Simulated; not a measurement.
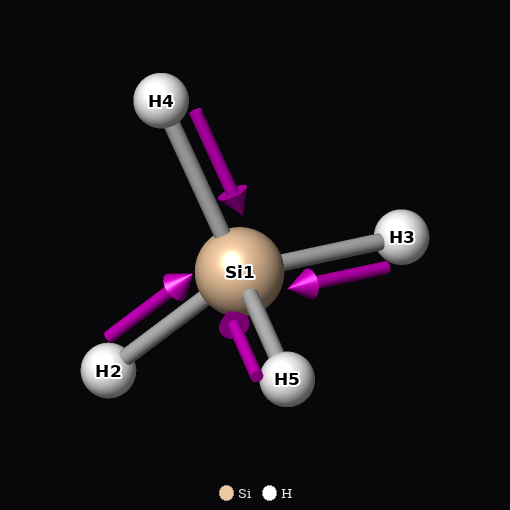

The arrows show one normal mode. Harmonic vibrations computed with RKS PBE0-D4/def2-TZVP at a stationary point of the same level.

Describe the motion.

Answer. Mostly in-phase stretching of 4 Si–H bonds.

At what wavenumber does it lie?

Answer. 2235 cm⁻¹; it is mode 6 of 9 counted from the lowest.

Cost: the PBE0-D4/def2-TZVP vibrational analysis behind this (5 atoms in its input) took 7.5 s (wall time) on 4 threads of Intel Xeon at 2.5 GHz. The host was shared with other jobs. The program was a development build.
